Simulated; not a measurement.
# Nudged elastic band of GaN₂H₅

- system: GaN₂H₅
- method: RKS BLYP-D4/def2-SVP

It belongs to a series of runs on one base structure; here: band between the two ends. Figures and captions count atoms from 1; the log counts them from 0 in places.

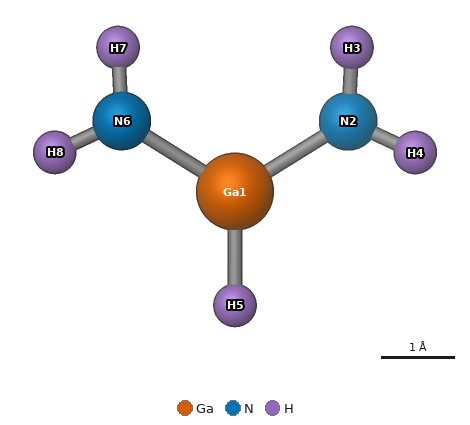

*The starting structure (ball-and-stick view, seen on its broad side; atoms are numbered from 1 in the order of the input). Sticks mark near contacts.*

Bond lengths as drawn: Ga–H 1.56 Å, Ga–N 1.84 Å and H–N 1.02 Å.

The input
```yaml
crystal:
  periodic: [false, false, false]
  atoms:
    - { symbol: Ga, position_ang: [0.495839, 0.179301, -0.08615] }
    - { symbol: "N", position_ang: [0.790608, -0.061751, 1.713122] }
    - { symbol: H, position_ang: [0.101097, -0.468225, 2.349046] }
    - { symbol: H, position_ang: [1.731232, -0.118004, 2.108018] }
    - { symbol: H, position_ang: [1.647005, 0.595599, -1.060559] }
    - { symbol: "N", position_ang: [-1.223112, -0.097715, -0.679345] }
    - { symbol: H, position_ang: [-2.021041, -0.225443, -0.053103] }
    - { symbol: H, position_ang: [-1.53073, 0.196236, -1.608329] }
basis:
  gaussian: { orbitals: def2-SVP }
hamiltonian:
  xc: blyp
  dispersion: d4
neb:
  order_check: false
  images: 5
  f_tol: 0.05
  max_iterations: 60
  final_atoms:
    - { symbol: Ga, position_ang: [0.38066361, 0.64717586, -1.18878605] }
    - { symbol: "N", position_ang: [1.08286247, 0.09937953, 1.12791393] }
    - { symbol: H, position_ang: [0.43868409, 0.520993, 1.81318204] }
    - { symbol: H, position_ang: [1.06178002, -0.91898042, 1.28497197] }
    - { symbol: H, position_ang: [2.03118166, 0.42139859, 1.36662643] }
    - { symbol: "N", position_ang: [-1.30368009, -0.10303938, -0.65202206] }
    - { symbol: H, position_ang: [-1.60470744, -0.52252211, 0.23777421] }
    - { symbol: H, position_ang: [-2.09588632, -0.14440708, -1.30696048] }
  initial_path:
    images:
      - { positions_ang: [[0.495839, 0.179301, -0.08615], [0.790608, -0.061751, 1.713122], [0.101097, -0.468225, 2.349046], [1.731232, -0.118004, 2.108018], [1.647005, 0.595599, -1.060559], [-1.223112, -0.097715, -0.679345], [-2.021041, -0.225443, -0.053103], [-1.53073, 0.196236, -1.608329]] }
      - { positions_ang: [[0.3302766, 0.11795484, -0.05742278], [0.99084547, -0.0410437, 1.67944961], [0.23816296, -0.39623982, 2.28201076], [1.91179668, 0.01064439, 2.11739903], [1.68400787, 0.38898132, -0.64134612], [-1.37359082, -0.06417168, -0.77321092], [-2.13185783, -0.41811129, -0.31848806], [-1.65874293, 0.40198394, -1.60569152]] }
      - { positions_ang: [[0.1647142, 0.05660868, -0.02869556], [1.19108295, -0.02033641, 1.64577722], [0.37522891, -0.32425464, 2.21497553], [2.09236136, 0.13929278, 2.12678007], [1.72101074, 0.18236364, -0.22213324], [-1.52406964, -0.03062835, -0.86707684], [-2.24267466, -0.61077958, -0.58387313], [-1.78675586, 0.60773188, -1.60305404]] }
      - { positions_ang: [[-0.0008482, -0.00473748, 3.166e-05], [1.39132042, 0.00037089, 1.61210484], [0.51229487, -0.25226946, 2.14794029], [2.27292604, 0.26794117, 2.1361611], [1.75801361, -0.02425404, 0.19707964], [-1.67454846, 0.00291497, -0.96094277], [-2.35349149, -0.80344788, -0.84925819], [-1.91476879, 0.81347982, -1.60041657]] }
      - { positions_ang: [[0.1263224, 0.21256697, -0.39624091], [1.2885011, 0.03337377, 1.45070787], [0.48775795, 0.00548469, 2.03635421], [1.8692107, -0.12769936, 1.85243139], [1.84906963, 0.12429684, 0.58692857], [-1.55092567, -0.03240314, -0.8579692], [-2.10389681, -0.70980595, -0.48691406], [-1.9751413, 0.49418419, -1.50259787]] }
      - { positions_ang: [[0.253493, 0.42987142, -0.79251348], [1.18568179, 0.06637665, 1.2893109], [0.46322102, 0.26323884, 1.92476812], [1.46549536, -0.52333989, 1.56870168], [1.94012564, 0.27284772, 0.9767775], [-1.42730288, -0.06772126, -0.75499563], [-1.85430213, -0.61616403, -0.12456993], [-2.03551381, 0.17488855, -1.40477918]] }
      - { positions_ang: [[0.38066361, 0.64717586, -1.18878605], [1.08286247, 0.09937953, 1.12791393], [0.43868409, 0.520993, 1.81318204], [1.06178002, -0.91898042, 1.28497197], [2.03118166, 0.42139859, 1.36662643], [-1.30368009, -0.10303938, -0.65202206], [-1.60470744, -0.52252211, 0.23777421], [-2.09588632, -0.14440708, -1.30696048]] }
```

Run on 2 threads of Arm Neoverse V1, 24 GiB of memory available, shared host.

Launched with:
```bash
dft run input.yaml --threads 2 --pin off --max-ram 3072MiB --backend cpu --events-out ev --progress --plain --runs-dir out
```

Log
```
Engine: dft, aarch64-unknown-linux-gnu
Functional definition: BLYP
  parameter beta = 0.0042
  parameter a = 0.04918
  parameter b = 0.132
  parameter c = 0.2533
  parameter d = 0.349
  exchange = b88_x(beta = beta)
  correlation = lyp_c(a = a, b = b, c = c, d = d)
989 factors; their error is unknown
mean field evaluation 1: about -55413.0432 eV, gradient 9.9e1 eV
mean field evaluation 2: about -55312.6346 eV, gradient 1.9e2 eV
mean field evaluation 4: about -55431.4244 eV, gradient 1.5e1 eV
mean field evaluation 8: about -55431.9236 eV, gradient 1.3e-1 eV
mean field evaluation 16: about -55431.8773 eV, gradient 2.6e-4 eV
mean field -55431.87726414 eV, -2037.0839163814 hartree, gradient 6.5e-5 eV, S^2 0.000000; 0 other end points of the search recorded, 0 dependent functions left out
the calculation of the forces begins
reference -55431.87758825 eV, -2037.0839282919 hartree; 25, 25 occupied and 60, 60 virtual orbitals, 989 factors
989 factors; their error is unknown
mean field evaluation 32: about -55431.8642 eV, gradient 4.4e-3 eV
mean field -55431.86422838 eV, -2037.0834373258 hartree, gradient 2.5e-5 eV, S^2 0.000000; 0 other end points of the search recorded, 0 dependent functions left out
[... from here on the field's lines of each further geometry are left out, up to the last ...]
NEB iter   1: max|band force component| = 3.152e1 eV/Å  barrier→ = 7.9438 eV  barrier← = 7.9557 eV  Δτ_max = 0.2000 Å  (215 SCF iters)
NEB iter   2: max|band force component| = 3.751e0 eV/Å  barrier→ = 3.1317 eV  barrier← = 3.1435 eV  Δτ_max = 0.2000 Å  (168 SCF iters)
NEB iter   3: max|band force component| = 3.015e0 eV/Å  barrier→ = 2.5928 eV  barrier← = 2.6047 eV  Δτ_max = 0.2000 Å  (170 SCF iters)
NEB iter   4: max|band force component| = 1.985e0 eV/Å  barrier→ = 2.8970 eV  barrier← = 2.9088 eV  Δτ_max = 0.2000 Å  (174 SCF iters)
NEB iter   5: max|band force component| = 1.477e0 eV/Å  barrier→ = 3.0837 eV  barrier← = 3.0955 eV  Δτ_max = 0.1963 Å  (168 SCF iters)
NEB iter   6: max|band force component| = 1.408e0 eV/Å  barrier→ = 3.0165 eV  barrier← = 3.0284 eV  Δτ_max = 0.2000 Å  (160 SCF iters)
NEB iter   7: max|band force component| = 1.632e0 eV/Å  barrier→ = 2.6987 eV  barrier← = 2.7105 eV  Δτ_max = 0.1012 Å  (153 SCF iters)
NEB iter   8: max|band force component| = 1.457e0 eV/Å  barrier→ = 2.2728 eV  barrier← = 2.2847 eV  Δτ_max = 0.0500 Å  (144 SCF iters)
NEB iter   9: max|band force component| = 1.373e0 eV/Å  barrier→ = 2.0125 eV  barrier← = 2.0244 eV  Δτ_max = 0.0504 Å  (148 SCF iters)
NEB iter  10: max|band force component| = 1.482e0 eV/Å  barrier→ = 1.7254 eV  barrier← = 1.7372 eV  Δτ_max = 0.1004 Å  (147 SCF iters)
NEB iter  11: max|band force component| = 1.659e0 eV/Å  barrier→ = 1.2274 eV  barrier← = 1.2392 eV  Δτ_max = 0.0506 Å  (158 SCF iters)
NEB iter  12: max|band force component| = 7.394e-1 eV/Å  barrier→ = 1.0571 eV  barrier← = 1.0689 eV  Δτ_max = 0.0998 Å  (149 SCF iters)
NEB iter  13: max|band force component| = 1.267e0 eV/Å  barrier→ = 0.9831 eV  barrier← = 0.9950 eV  CI = image 1  Δτ_max = 0.1013 Å  (145 SCF iters)
NEB iter  14: max|band force component| = 1.329e0 eV/Å  barrier→ = 1.1684 eV  barrier← = 1.1803 eV  CI = image 1  Δτ_max = 0.2000 Å  (149 SCF iters)
NEB iter  15: max|band force component| = 1.399e0 eV/Å  barrier→ = 1.6291 eV  barrier← = 1.6409 eV  CI = image 1  Δτ_max = 0.2000 Å  (160 SCF iters)
NEB iter  16: max|band force component| = 1.504e0 eV/Å  barrier→ = 2.0648 eV  barrier← = 2.0766 eV  CI = image 1  Δτ_max = 0.2000 Å  (172 SCF iters)
NEB iter  17: max|band force component| = 1.105e0 eV/Å  barrier→ = 2.4411 eV  barrier← = 2.4530 eV  CI = image 1  Δτ_max = 0.2000 Å  (179 SCF iters)
NEB iter  18: max|band force component| = 6.374e-1 eV/Å  barrier→ = 2.4959 eV  barrier← = 2.5078 eV  CI = image 1  Δτ_max = 0.2000 Å  (159 SCF iters)
NEB iter  19: max|band force component| = 4.982e-1 eV/Å  barrier→ = 2.4142 eV  barrier← = 2.4261 eV  CI = image 1  Δτ_max = 0.2000 Å  (155 SCF iters)
NEB iter  20: max|band force component| = 4.021e-1 eV/Å  barrier→ = 2.3104 eV  barrier← = 2.3223 eV  CI = image 1  Δτ_max = 0.2000 Å  (161 SCF iters)
NEB iter  21: max|band force component| = 6.327e-1 eV/Å  barrier→ = 2.2296 eV  barrier← = 2.2415 eV  CI = image 1  Δτ_max = 0.1003 Å  (149 SCF iters)
NEB iter  22: max|band force component| = 5.404e-1 eV/Å  barrier→ = 2.1996 eV  barrier← = 2.2115 eV  CI = image 1  Δτ_max = 0.2000 Å  (146 SCF iters)
NEB iter  23: max|band force component| = 6.597e-1 eV/Å  barrier→ = 2.1619 eV  barrier← = 2.1737 eV  CI = image 1  Δτ_max = 0.1009 Å  (155 SCF iters)
NEB iter  24: max|band force component| = 5.064e-1 eV/Å  barrier→ = 2.1437 eV  barrier← = 2.1555 eV  CI = image 1  Δτ_max = 0.1001 Å  (148 SCF iters)
NEB iter  25: max|band force component| = 1.971e-1 eV/Å  barrier→ = 2.1303 eV  barrier← = 2.1422 eV  CI = image 1  Δτ_max = 0.1980 Å  (149 SCF iters)
NEB iter  26: max|band force component| = 2.720e-1 eV/Å  barrier→ = 2.1268 eV  barrier← = 2.1386 eV  CI = image 1  Δτ_max = 0.1006 Å  (149 SCF iters)
NEB iter  27: max|band force component| = 2.105e-1 eV/Å  barrier→ = 2.1259 eV  barrier← = 2.1377 eV  CI = image 1  Δτ_max = 0.1001 Å  (149 SCF iters)
NEB iter  28: max|band force component| = 2.000e-1 eV/Å  barrier→ = 2.1255 eV  barrier← = 2.1374 eV  CI = image 1  Δτ_max = 0.1000 Å  (148 SCF iters)
NEB iter  29: max|band force component| = 1.696e-1 eV/Å  barrier→ = 2.1253 eV  barrier← = 2.1371 eV  CI = image 1  Δτ_max = 0.1001 Å  (150 SCF iters)
NEB iter  30: max|band force component| = 2.179e-1 eV/Å  barrier→ = 2.1252 eV  barrier← = 2.1371 eV  CI = image 1  Δτ_max = 0.0502 Å  (141 SCF iters)
NEB iter  31: max|band force component| = 1.712e-1 eV/Å  barrier→ = 2.1252 eV  barrier← = 2.1371 eV  CI = image 1  Δτ_max = 0.0502 Å  (141 SCF iters)
NEB iter  32: max|band force component| = 1.030e-1 eV/Å  barrier→ = 2.1252 eV  barrier← = 2.1371 eV  CI = image 1  Δτ_max = 0.0502 Å  (143 SCF iters)
NEB iter  33: max|band force component| = 7.999e-2 eV/Å  barrier→ = 2.1252 eV  barrier← = 2.1371 eV  CI = image 1  Δτ_max = 0.0503 Å  (138 SCF iters)
NEB iter  34: max|band force component| = 1.006e-1 eV/Å  barrier→ = 2.1252 eV  barrier← = 2.1371 eV  CI = image 1  Δτ_max = 0.0251 Å  (140 SCF iters)
NEB iter  35: max|band force component| = 7.335e-2 eV/Å  barrier→ = 2.1252 eV  barrier← = 2.1371 eV  CI = image 1  Δτ_max = 0.0250 Å  (144 SCF iters)
NEB iter  36: max|band force component| = 5.835e-2 eV/Å  barrier→ = 2.1252 eV  barrier← = 2.1371 eV  CI = image 1  Δτ_max = 0.0251 Å  (141 SCF iters)
the calculation of the forces begins
reference -55431.55595298 eV, -2037.0721084137 hartree; 25, 25 occupied and 60, 60 virtual orbitals, 989 factors
989 factors; their error is unknown
mean field evaluation 1504: about -55429.7566 eV, gradient 1.3e-5 eV
mean field -55429.75664835 eV, -2037.0059851883 hartree, gradient 1.3e-5 eV, S^2 0.000000; 1 other end points of the search recorded, 0 dependent functions left out
the calculation of the forces begins
reference -55429.75695578 eV, -2037.0059964861 hartree; 25, 25 occupied and 60, 60 virtual orbitals, 989 factors
NEB iter  37: max|band force component| = 3.420e-2 eV/Å  barrier→ = 2.1252 eV  barrier← = 2.1371 eV  CI = image 1  Δτ_max = 0.0000 Å  (291 SCF iters)
```

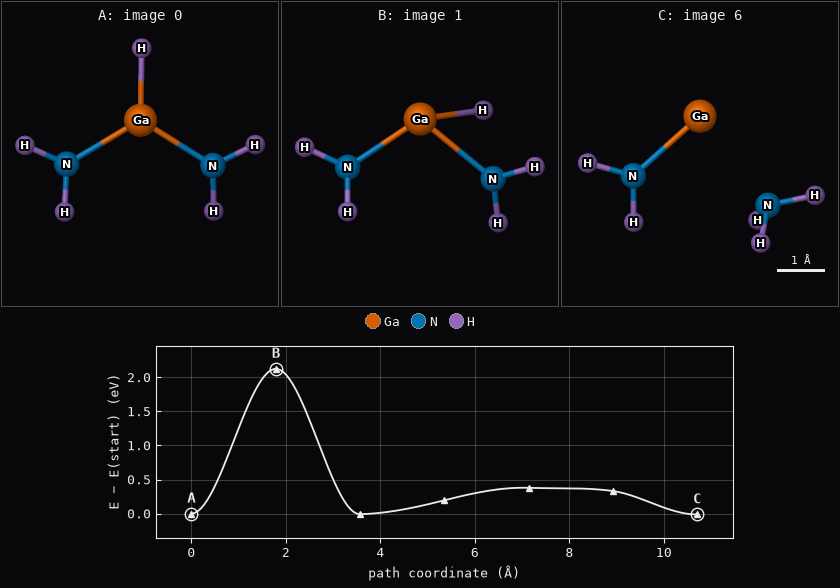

*Images of the last band (counted from 0; ball-and-stick, seen at a tilt) above the energy along the path; the line is a cubic interpolation that uses the forces.*

The highest image is number 1, 2.125 eV above the start and 2.137 eV above the end (the climbing image); the end lies 0.012 eV below the start. The path is 10.70 Å long. The band converged in 37 iterations.

```
Total energy: -55430.01955513 eV, -2037.0156468343 hartree
Atom 0 at     0.368172     0.606143    -0.414446 Å, force     0.000037    -0.000071     0.000221 eV/Å
Atom 1 at     0.891866    -0.108124     1.419073 Å, force    -0.000021     0.000055    -0.000042 eV/Å
Atom 2 at     0.563331    -0.888232     2.018907 Å, force    -0.000059    -0.000006    -0.000079 eV/Å
Atom 3 at     1.577471     0.448037     1.951137 Å, force     0.000009     0.000008    -0.000030 eV/Å
Atom 4 at     1.794473    -0.110622     0.066763 Å, force     0.000107     0.000047     0.000013 eV/Å
Atom 5 at    -1.346834    -0.058652    -0.756921 Å, force    -0.000258    -0.000166    -0.000213 eV/Å
Atom 6 at    -2.021624    -0.091505     0.018222 Å, force     0.000145     0.000094     0.000174 eV/Å
Atom 7 at    -1.835959     0.202953    -1.620037 Å, force     0.000041     0.000038    -0.000044 eV/Å
Dipole moment:    -0.184416    -0.006460     0.297215 e Å
this run last wrote the band of iteration 37 to [file]
```

The last band as extended XYZ (Å, eV, eV/Å)
```
8
Properties=species:S:1:pos:R:3:forces:R:3 image=0 energy=-55432.14445
Ga    0.4958    0.1793   -0.0862   -0.0018  -0.0001   0.0025
N     0.7906   -0.0618    1.7131   -0.0012   0.0028  -0.0044
H     0.1011   -0.4682    2.3490   -0.0011  -0.0011   0.0010
H     1.7312   -0.1180    2.1080    0.0041  -0.0013   0.0016
H     1.6470    0.5956   -1.0606   -0.0017  -0.0004   0.0011
N    -1.2231   -0.0977   -0.6793    0.0050  -0.0006   0.0010
H    -2.0210   -0.2254   -0.0531   -0.0018   0.0004   0.0008
H    -1.5307    0.1962   -1.6083   -0.0016   0.0003  -0.0036
8
Properties=species:S:1:pos:R:3:forces:R:3 image=1 energy=-55430.01925
Ga    0.3682    0.6061   -0.4144    0.0000  -0.0001   0.0002
N     0.8919   -0.1081    1.4191    0.0000   0.0001   0.0000
H     0.5633   -0.8882    2.0189   -0.0001   0.0000  -0.0001
H     1.5775    0.4480    1.9511    0.0000   0.0000   0.0000
H     1.7945   -0.1106    0.0668    0.0001   0.0000   0.0000
N    -1.3468   -0.0587   -0.7569   -0.0003  -0.0002  -0.0002
H    -2.0216   -0.0915    0.0182    0.0001   0.0001   0.0002
H    -1.8360    0.2030   -1.6200    0.0000   0.0000   0.0000
8
Properties=species:S:1:pos:R:3:forces:R:3 image=2 energy=-55432.15306
Ga    0.4942    0.7021   -1.1264   -0.0013  -0.0058   0.0152
N     1.0720   -0.1287    1.1459   -0.0076   0.0114  -0.0126
H     0.4079   -0.8517    1.4602    0.0122  -0.0089   0.0087
H     1.0338    0.6347    1.8373   -0.0006  -0.0029   0.0026
H     2.0160   -0.5358    1.2080   -0.0022   0.0001  -0.0051
N    -1.2914    0.1586   -0.6774   -0.0084  -0.0048  -0.0063
H    -1.6748   -0.2700    0.1757    0.0015   0.0110   0.0020
H    -2.0668    0.2908   -1.3406    0.0065   0.0000  -0.0044
8
Properties=species:S:1:pos:R:3:forces:R:3 image=3 energy=-55431.94859
Ga    0.3281    0.0998   -1.6880    0.1307   0.0419   0.1449
N     1.2306   -0.0383    1.1251    0.0707   0.0149  -0.1017
H     0.2190    0.1640    1.0466   -0.0502  -0.0064   0.0411
H     1.6390    0.7148    1.6986    0.0478   0.0019  -0.0828
H     1.3482   -0.9031    1.6720   -0.0514  -0.0236   0.0099
N    -1.2170    0.0756   -0.5127   -0.0235   0.0158   0.0314
H    -1.4991   -0.7542    0.0282   -0.0485  -0.0090   0.0091
H    -2.0580    0.6414   -0.6871   -0.0757  -0.0354  -0.0520
8
Properties=species:S:1:pos:R:3:forces:R:3 image=4 energy=-55431.76612
Ga   -0.5473    0.0768   -2.5341   -0.0092   0.0001   0.0052
N     0.9032   -0.1351    1.7352   -0.0319  -0.0173   0.0091
H     0.5181    0.2121    0.8401    0.0248   0.0125   0.0005
H     1.2469    0.7054    2.2265   -0.0034  -0.0171  -0.0032
H     1.7597   -0.6468    1.4707    0.0205   0.0198  -0.0063
N    -1.1317   -0.0263   -0.7207    0.0010  -0.0244   0.0207
H    -1.0413   -0.8493   -0.1073   -0.0046   0.0178  -0.0011
H    -1.7167    0.6632   -0.2277    0.0028   0.0084  -0.0247
8
Properties=species:S:1:pos:R:3:forces:R:3 image=5 energy=-55431.81308
Ga    0.0715    0.3217   -1.9947    0.0381  -0.0183   0.0166
N     1.0948   -0.2069    1.3134    0.0093   0.0033  -0.0271
H     0.4675    0.5809    1.0898    0.0014   0.0278   0.0089
H     0.9208   -0.4076    2.3106    0.0035  -0.0588  -0.0087
H     2.0481    0.1855    1.2888    0.0097   0.0348  -0.0050
N    -1.2742   -0.0106   -0.6934   -0.0031  -0.0058   0.0159
H    -1.0657   -0.6962    0.0446   -0.0296   0.0201   0.0337
H    -2.2718    0.2331   -0.6766   -0.0293  -0.0031  -0.0343
8
Properties=species:S:1:pos:R:3:forces:R:3 image=6 energy=-55432.15630
Ga    0.3807    0.6472   -1.1888   -0.0078   0.0013  -0.0027
N     1.0829    0.0994    1.1279    0.0028   0.0009  -0.0014
H     0.4387    0.5210    1.8132   -0.0011  -0.0024  -0.0015
H     1.0618   -0.9190    1.2850   -0.0017  -0.0005   0.0046
H     2.0312    0.4214    1.3666    0.0014  -0.0014   0.0014
N    -1.3037   -0.1030   -0.6520    0.0010   0.0011   0.0032
H    -1.6047   -0.5225    0.2378    0.0023   0.0030  -0.0035
H    -2.0959   -0.1444   -1.3070    0.0029  -0.0020  -0.0002
```

Results in brief

```json
{"quantity": "outcome", "value": "converged"}
{"quantity": "highest image above the start", "value": "2.125 eV"}
{"quantity": "highest image above the end", "value": "2.137 eV"}
{"quantity": "wall time", "value": "3.7 min (CPU time 7.1 min)"}
{"quantity": "peak memory", "value": "0.12 GiB"}
```

Notes

Whether the highest image is a saddle point, and of what order, was not checked.
